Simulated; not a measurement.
# ScTiN2: geometry relaxation (part 1 of 3)

ScTiN2 (P6/mmm, 4 atoms in the cell), computed with DFT PBE, scalar-relativistic, plane waves, PAW, spin-polarised.

The structure was made by a generator, so it may or may not be a known phase.

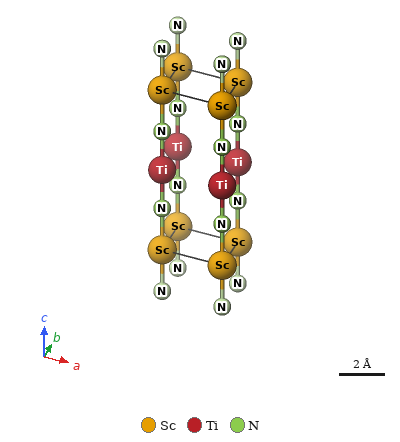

Fig. 1: The structure as given in the input (ball-and-stick view of the cell of the calculation, seen at an oblique angle; neighbours outside the cell are drawn fainter). An atom can appear more than once, as a periodic image. Near neighbours in the periodic cell (some may lie outside the picture): Sc has 2 N at 1.96 Å; Ti has 2 N at 1.82 Å; N has 1 Sc at 1.96 Å and 1 Ti at 1.82 Å.

**Summary**

| quantity | value |
| --- | --- |
| outcome | converged |
| space group (tolerance 0.01 Å) | P6/mmm (191) |
| electrons treated | 33 |
| free energy | −5400.8847 eV |
| Fermi energy | 4.337 eV |
| gap on the k-point mesh | none (metallic) |
| net moment of the cell | −0.36 μB |
| integrated absolute moment | 0.64 μB |
| pressure | 0.01 GPa |
| final volume | 92.27 Å³ |
| largest force (length of the vector) at the end | under 0.001 eV/Å |
| final cell | a = 3.755 Å, b = 3.755 Å, c = 7.556 Å, α = 90.00°, β = 90.00°, γ = 120.00° |
| hardware | 1 thread of Arm Neoverse V1, 24 GiB of memory available, shared host |
| wall time | 5.5 min |
| peak memory | 0.55 GiB |

**The input**
```yaml
crystal:
  lattice:
    - [3.6133165688, 0.0, 0.0]
    - [-1.8066582844, 3.1292239405, 0.0]
    - [0.0, 0.0, 7.5715207698]
  atoms:
    - { symbol: Sc, position: [0.0, 0.0, 0.0] }
    - { symbol: Ti, position: [0.0, 0.0, 0.5] }
    - { symbol: "N", position: [0.0, 0.0, 0.2591725018], spin: 0.31 }
    - { symbol: "N", position: [0.0, 0.0, 0.7408274982], spin: 0.31 }
basis:
  ecutwfc: 420
kpoints:
  mp_grid: { grid: [12, 12, 6] }
hamiltonian:
  xc: pbe
scf:
  occupations: { method: gaussian, width: 0.1 }
output:
  forces: true
  stress: true
  eigenvalues: true
  populations: true
  write_density: true
  write_potential: true
  elf: true
  volumetric_format: npy
magnetization:
  spin_polarized: true
relax:
  adjacent_minimum: "off"
  f_tol: 0.01
  max_steps: 80
  cell: { stress_tol: 0.05 }
```

Launch command:
```bash
dft run input.yaml --threads 1 --pin off --max-ram 2560MiB --backend cpu --events-out ev --progress --plain --runs-dir out
```

**Log**
```
Engine: dft, aarch64-unknown-linux-gnu
Pseudopotentials: kind: paw
Pseudopotential: Sc, paw, valence charge 11, recommended cutoff 420 eV (normal), Sc.paw
Pseudopotential: Ti, paw, valence charge 12, recommended cutoff 420 eV (normal), Ti.paw
Pseudopotential: N, paw, valence charge 5, recommended cutoff 420 eV (normal), N.paw
Functional definition: PBE
  parameter kappa = 0.804
  parameter beta = 0.06672455060314922
  exchange = pbe_x(kappa = kappa, mu = beta*pi^2/3)
  correlation = pbe_c(beta = beta)
Crystal: 4 atoms, lattice volume = 85.610 Å³
Basis set: ecut = 420 eV, 1645 PW (Γ), exchange–correlation on 50×50×108 points (8 copies of the dense FFT grid, shifted against one another)
Bands: 21, of which v1, the nominal top of the filled ones, is band 17 counted from 1 (16 counted from 0)
Symmetry: 24 space group operations
Space group: P6/mmm (ITA 191), of the structure as read, at distance tolerance 4.4e-5 Å
Magnetic group: BNS 191.233 (UNI 1463), of the structure as read, at distance tolerance 4.4e-5 Å
k-points: 76 of 864
Non-local potential: Sc, projectors of the file, l = 0: 3, l = 1: 2, l = 2: 3, l = 3: 1
Non-local potential: Ti, projectors of the file, l = 0: 3, l = 1: 2, l = 2: 3, l = 3: 1
Non-local potential: N, projectors of the file, l = 0: 2, l = 1: 2, l = 2: 1
PAW form: soft (Blöchl's): semilocal exchange-correlation on the pseudo side does not see the compensation charge
PAW one-centre angular grid: Sc, 590 points (default); XC on 64 Gauss nodes
PAW one-centre angular grid: Ti, 590 points (default); XC on 64 Gauss nodes
PAW one-centre angular grid: N, 110 points (default); XC on 64 Gauss nodes
Initial density: superposition of atomic densities (chi_scale 0.1, normalization cell, long waves kept (reshape's long-wave potential 0.14 eV rms))
Starting moments: Σ|m| = 0.62 μB on 2 of 4 sites
Initial wavefunctions: pseudopotential atomic-orbital guess
Functional: x = pbe(κ = 0.804, μ = 0.2195149727645171), c = pbe(β = 0.06672455060314922)
SCF iter   1: F=—  HF=-5396.395295 eV  |F-HF|=—  |Δ(HF+E_count)|=         —  Δρ=2.72e-2 (↑2.72e-2 ↓2.53e-2)  dr2=5.19e0  dr2_m=6.97e-3  M=0.457 μB ∫|m|=0.481 μB  β_m=0.30  ethr=3.10e-3  ⟨swp⟩=4.0  Hψ=12788  notcnv=0
Mixer restart at iter 1: flushing history
preconditioner: auto → Kerker (q_TF=auto, 2.327 Å⁻¹)  [metal: Δε(μ)=0.004 eV  Ē_g=5.322 eV  σ=0.100 eV  W_gap=0.02  n_scr=22 (ndim 8)  ℏωp=16.5 eV  f_vac=0.000  D(μ)=5.69/eV (n_scr^D=50)]
spin=Collinear: Kerker preconditioning applied to the charge; magnetization (m = ρ↑ − ρ↓) channel mixes plain (no charge-response kernel on spin).
SCF iter   2: F=—  HF=-5397.911870 eV  |F-HF|=—  |Δ(HF+E_count)|=    1.52e0  Δρ=2.00e-2 (↑2.00e-2 ↓1.75e-2)  dr2=1.60e0  dr2_m=7.54e-3  M=0.467 μB ∫|m|=0.515 μB  β_m=0.40  ethr=3.10e-3  ⟨swp⟩=2.1  Hψ=5030  notcnv=0  defer=20
SCF iter   3: F=—  HF=-5399.557404 eV  |F-HF|=—  |Δ(HF+E_count)|=    1.65e0  Δρ=1.62e-2 (↑1.62e-2 ↓1.53e-2)  dr2=1.47e0  dr2_m=2.55e-3  M=0.447 μB ∫|m|=0.513 μB  β_m=0.70  ethr=3.10e-3  ⟨swp⟩=2.4  Hψ=4754  notcnv=0  defer=18
SCF iter   4: F=—  HF=-5401.044489 eV  |F-HF|=—  |Δ(HF+E_count)|=    1.49e0  Δρ=1.14e-2 (↑1.09e-2 ↓1.14e-2)  dr2=6.55e-1  dr2_m=1.63e-3  M=0.378 μB ∫|m|=0.468 μB  β_m=0.73  ethr=3.10e-3  ⟨swp⟩=2.1  Hψ=6173  notcnv=0  defer=24
SCF iter   5: F=—  HF=-5400.830205 eV  |F-HF|=—  |Δ(HF+E_count)|=   2.14e-1  Δρ=6.69e-3 (↑6.69e-3 ↓6.25e-3)  dr2=2.20e-1  dr2_m=2.47e-4  M=0.355 μB ∫|m|=0.446 μB  β_m=0.92  ethr=1.99e-3  ⟨swp⟩=2.4  Hψ=5558  notcnv=0  defer=27
SCF iter   6: F=—  HF=-5400.873006 eV  |F-HF|=—  |Δ(HF+E_count)|=         —  Δρ=1.60e-3 (↑1.38e-3 ↓1.60e-3)  dr2=1.87e-2  dr2_m=1.05e-4  M=0.361 μB ∫|m|=0.453 μB  β_m=0.92  ethr=6.67e-4  ⟨swp⟩=2.0  Hψ=5264  notcnv=0  defer=21
Mixer restart at iter 6: flushing history
SCF iter   7: F=—  HF=-5400.873992 eV  |F-HF|=—  |Δ(HF+E_count)|=   9.86e-4  Δρ=2.46e-3 (↑2.46e-3 ↓2.40e-3)  dr2=7.31e-2  dr2_m=5.36e-5  M=0.349 μB ∫|m|=0.448 μB  β_m=0.92  ethr=5.68e-5  ⟨swp⟩=2.0  Hψ=6279  notcnv=0  defer=21
SCF iter   8: F=—  HF=-5400.869443 eV  |F-HF|=—  |Δ(HF+E_count)|=   4.55e-3  Δρ=1.45e-3 (↑1.44e-3 ↓1.45e-3)  dr2=1.91e-2  dr2_m=2.36e-5  M=0.360 μB ∫|m|=0.452 μB  β_m=0.74  ethr=5.68e-5  ⟨swp⟩=2.0  Hψ=4833  notcnv=0  defer=21
SCF iter   9: F=—  HF=-5400.871322 eV  |F-HF|=—  |Δ(HF+E_count)|=   1.88e-3  Δρ=8.99e-4 (↑7.86e-4 ↓8.99e-4)  dr2=7.28e-3  dr2_m=7.41e-5  M=0.371 μB ∫|m|=0.462 μB  β_m=0.80  ethr=5.68e-5  ⟨swp⟩=2.0  Hψ=3762  notcnv=0  defer=20
SCF iter  10: F=—  HF=-5400.871018 eV  |F-HF|=—  |Δ(HF+E_count)|=   3.04e-4  Δρ=4.49e-4 (↑3.25e-4 ↓4.49e-4)  dr2=9.46e-4  dr2_m=4.23e-5  M=0.374 μB ∫|m|=0.468 μB  β_m=0.87  ethr=2.21e-5  ⟨swp⟩=1.0  Hψ=3224  notcnv=0  defer=19
SCF iter  11: F=—  HF=-5400.870983 eV  |F-HF|=—  |Δ(HF+E_count)|=   3.51e-5  Δρ=2.80e-4 (↑2.80e-4 ↓1.46e-4)  dr2=7.01e-5  dr2_m=2.65e-5  M=0.382 μB ∫|m|=0.480 μB  β_m=0.93  ethr=2.87e-6  ⟨swp⟩=2.0  Hψ=4013  notcnv=0  defer=19
SCF iter  12: F=—  HF=-5400.870923 eV  |F-HF|=—  |Δ(HF+E_count)|=   6.05e-5  Δρ=2.06e-4 (↑1.14e-4 ↓2.06e-4)  dr2=2.72e-5  dr2_m=1.72e-5  M=0.389 μB ∫|m|=0.495 μB  β_m=0.48  ethr=2.12e-7  ⟨swp⟩=2.0  Hψ=4814  notcnv=0  defer=19
SCF iter  13: F=—  HF=-5400.870937 eV  |F-HF|=—  |Δ(HF+E_count)|=   1.45e-5  Δρ=1.52e-4 (↑7.22e-5 ↓1.52e-4)  dr2=9.65e-6  dr2_m=9.50e-6  M=0.394 μB ∫|m|=0.508 μB  β_m=0.89  ethr=8.25e-8  ⟨swp⟩=2.0  Hψ=4518  notcnv=0  defer=19
SCF iter  14: F=—  HF=-5400.870963 eV  |F-HF|=—  |Δ(HF+E_count)|=   2.57e-5  Δρ=7.63e-5 (↑7.63e-5 ↓5.46e-5)  dr2=4.68e-6  dr2_m=3.05e-6  M=0.401 μB ∫|m|=0.537 μB  β_m=0.96  ethr=2.92e-8  ⟨swp⟩=2.8  Hψ=6262  notcnv=0  defer=19
SCF iter  15: F=—  HF=-5400.870975 eV  |F-HF|=—  |Δ(HF+E_count)|=   1.19e-5  Δρ=8.08e-5 (↑8.08e-5 ↓5.38e-5)  dr2=4.39e-6  dr2_m=3.29e-6  M=0.398 μB ∫|m|=0.547 μB  β_m=0.98  ethr=1.42e-8  ⟨swp⟩=2.0  Hψ=5157  notcnv=0  defer=19
SCF iter  16: F=—  HF=-5400.871004 eV  |F-HF|=—  |Δ(HF+E_count)|=   2.95e-5  Δρ=1.08e-4 (↑1.08e-4 ↓5.46e-5)  dr2=1.85e-5  dr2_m=4.65e-6  M=0.388 μB ∫|m|=0.567 μB  β_m=0.96  ethr=1.33e-8  ⟨swp⟩=2.4  Hψ=5896  notcnv=0  defer=19  recentre
SCF iter  17: F=—  HF=-5400.871008 eV  |F-HF|=—  |Δ(HF+E_count)|=   3.95e-6  Δρ=6.79e-5 (↑6.79e-5 ↓6.20e-5)  dr2=5.50e-7  dr2_m=3.28e-6  M=0.380 μB ∫|m|=0.563 μB  β_m=1.00  ethr=1.33e-8  ⟨swp⟩=2.0  Hψ=4863  notcnv=0  defer=19
SCF iter  18: F=—  HF=-5400.871020 eV  |F-HF|=—  |Δ(HF+E_count)|=   1.17e-5  Δρ=7.70e-5 (↑7.70e-5 ↓5.58e-5)  dr2=2.36e-6  dr2_m=3.44e-6  M=0.376 μB ∫|m|=0.569 μB  β_m=0.36  ethr=1.67e-9  ⟨swp⟩=2.3  Hψ=5853  notcnv=0  defer=19
SCF iter  19: F=-5400.871044 eV  HF=-5400.871044 eV  |F-HF|=1.35e-7  |Δ(HF+E_count)|=   2.40e-5  Δρ=7.86e-5 (↑7.86e-5 ↓5.29e-5)  dr2=3.61e-6  dr2_m=3.36e-6  M=0.365 μB ∫|m|=0.581 μB  β_m=0.52  ethr=1.67e-9  ⟨swp⟩=3.0  Hψ=6477  notcnv=0  defer=19
SCF iter  20: F=-5400.871083 eV  HF=-5400.871081 eV  |F-HF|=1.64e-6  |Δ(HF+E_count)|=   3.73e-5  Δρ=6.77e-5 (↑6.77e-5 ↓5.97e-5)  dr2=1.37e-6  dr2_m=3.12e-6  M=0.345 μB ∫|m|=0.598 μB  β_m=1.00  ethr=1.67e-9  ⟨swp⟩=3.1  Hψ=6757  notcnv=0  defer=19
SCF iter  21: F=-5400.871119 eV  HF=-5400.871118 eV  |F-HF|=1.75e-7  |Δ(HF+E_count)|=   3.72e-5  Δρ=4.79e-5 (↑4.79e-5 ↓4.57e-5)  dr2=1.57e-6  dr2_m=1.62e-6  M=0.326 μB ∫|m|=0.628 μB  β_m=1.00  ethr=1.67e-9  ⟨swp⟩=3.0  Hψ=7515  notcnv=0  defer=19
SCF iter  22: F=-5400.871127 eV  HF=-5400.871129 eV  |F-HF|=1.02e-6  |Δ(HF+E_count)|=   1.02e-5  Δρ=3.23e-5 (↑3.23e-5 ↓2.98e-5)  dr2=1.80e-6  dr2_m=5.01e-7  M=0.326 μB ∫|m|=0.644 μB  β_m=0.79  ethr=1.67e-9  ⟨swp⟩=3.0  Hψ=6845  notcnv=0  defer=19
SCF iter  23: F=-5400.871133 eV  HF=-5400.871134 eV  |F-HF|=1.43e-6  |Δ(HF+E_count)|=   5.65e-6  Δρ=2.29e-5 (↑1.16e-5 ↓2.29e-5)  dr2=1.81e-6  dr2_m=1.88e-7  M=0.308 μB ∫|m|=0.677 μB  β_m=0.90  ethr=1.67e-9  ⟨swp⟩=3.1  Hψ=7851  notcnv=0  defer=19
SCF iter  24: F=-5400.871135 eV  HF=-5400.871136 eV  |F-HF|=7.55e-7  |Δ(HF+E_count)|=   1.51e-6  Δρ=1.30e-5 (↑4.80e-6 ↓1.30e-5)  dr2=8.74e-7  dr2_m=2.55e-8  M=0.317 μB ∫|m|=0.662 μB  β_m=0.77  ethr=1.67e-9  ⟨swp⟩=3.0  Hψ=6546  notcnv=0  defer=19
SCF iter  25: F=-5400.871136 eV  HF=-5400.871136 eV  |F-HF|=2.88e-7  |Δ(HF+E_count)|=   1.79e-7  Δρ=8.66e-6 (↑3.06e-6 ↓8.66e-6)  dr2=3.42e-7  dr2_m=1.41e-8  M=0.316 μB ∫|m|=0.664 μB  β_m=0.89  ethr=1.67e-9  ⟨swp⟩=2.0  Hψ=3997  notcnv=0  defer=19
SCF iter  26: F=-5400.871136 eV  HF=-5400.871136 eV  |F-HF|=9.68e-10  |Δ(HF+E_count)|=   2.10e-7  Δρ=1.85e-6 (↑1.85e-6 ↓1.07e-6)  dr2=3.12e-9  dr2_m=1.18e-9  M=0.314 μB ∫|m|=0.667 μB  β_m=0.94  ethr=1.04e-9  ⟨swp⟩=2.0  Hψ=5785  notcnv=0  defer=19
SCF iter  27: F=-5400.871136 eV  HF=-5400.871136 eV  |F-HF|=5.43e-9  |Δ(HF+E_count)|=   9.50e-9  Δρ=1.78e-6 (↑1.05e-6 ↓1.78e-6)  dr2=7.42e-9  dr2_m=4.83e-10  M=0.314 μB ∫|m|=0.667 μB  β_m=0.95  ethr=9.44e-12  ⟨swp⟩=4.9  Hψ=17135  notcnv=0
SCF iter  28: F=-5400.871136 eV  HF=-5400.871136 eV  |F-HF|=4.41e-9  |Δ(HF+E_count)|=   3.09e-9  Δρ=9.48e-7 (↑7.91e-7 ↓9.48e-7)  dr2=5.27e-9  dr2_m=1.86e-10  M=0.314 μB ∫|m|=0.667 μB  ethr=9.44e-12  ⟨swp⟩=6.0  Hψ=13927  notcnv=0
at 1 of the mixer's solves, the last at iteration 18, it left a direction of its history that read negative out of its fit and stepped the other way along it
SCF 1 converged in 28 iterations: F = -5400.871136 eV  dr2 = 5.27e-9
  greatest PAW one-centre occupation: 0.999 electrons in one spin orbital (limit 2), on the Ti atom at site 1 (counted from 0), in its partial waves of l = 0
relax step   1: F+E_penalty+E_count = -5400.87113607 eV  Δ(F+E_penalty+E_count) = +0.000e0 eV  max|allowed force component| = 6.391e-2 eV/Å  Δτ_max = 0.0000 Å  P = +0.498 GPa  Ω = 85.610 Å³  (28 SCF iters, dr2 threshold 1.00e-7 eV, accepted)
Crystal: 4 atoms, lattice volume = 88.882 Å³
Basis set: ecut = 420 eV, 1729 PW (Γ), exchange–correlation on 50×50×108 points (8 copies of the dense FFT grid, shifted against one another)
Initial density: handed on by an earlier stage of this run
Starting moments: Σ|m| = 0.62 μB on 2 of 4 sites; this step starts from the density that it was given
Initial wavefunctions: those handed on with the density
iter 1 solved again at ethr=5.75e-5 eV; its pass at ethr=3.10e-3 eV (dr2=1.90e-2 eV) is discarded
```
